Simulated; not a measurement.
# Ca on Pt(100): the work function

The potential energy of an electron, averaged over planes parallel to the surface, for a clean slab of Pt(100) and one with Ca on its upper face (r²SCAN). Zero is each slab's Fermi level.

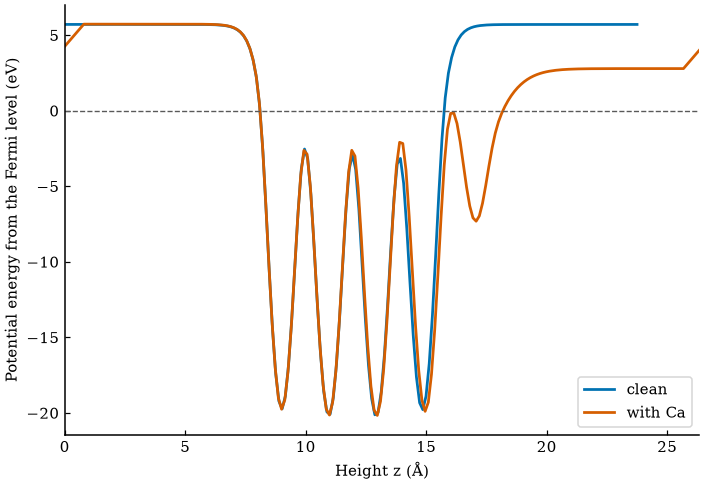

There is one Ca atom to 15.4 Å² of surface. Ca lowers the work function of the covered face from 5.70 to 2.78 eV; the bare lower face of the same slab stays at 5.73 eV. A drop means that the layer carries a dipole with its positive end outwards, of 0.25 e Å for each adsorbate. The slopes at the cell's edges are the counter-step of the dipole correction.

Values given without a source come from calculations.

Wall times of the underlying runs (r2SCAN, cutoff 500 eV), all on 4 threads of Arm Neoverse V2, shared host:

| run | formula | atoms | k-mesh | wall time |
| --- | --- | --- | --- | --- |
| relaxation of atoms | Pt | 4 | 11×11×1 | 36 s |
| relaxation of atoms and DOS | CaPt8 | 18 | 6×6×1 | 10 min |
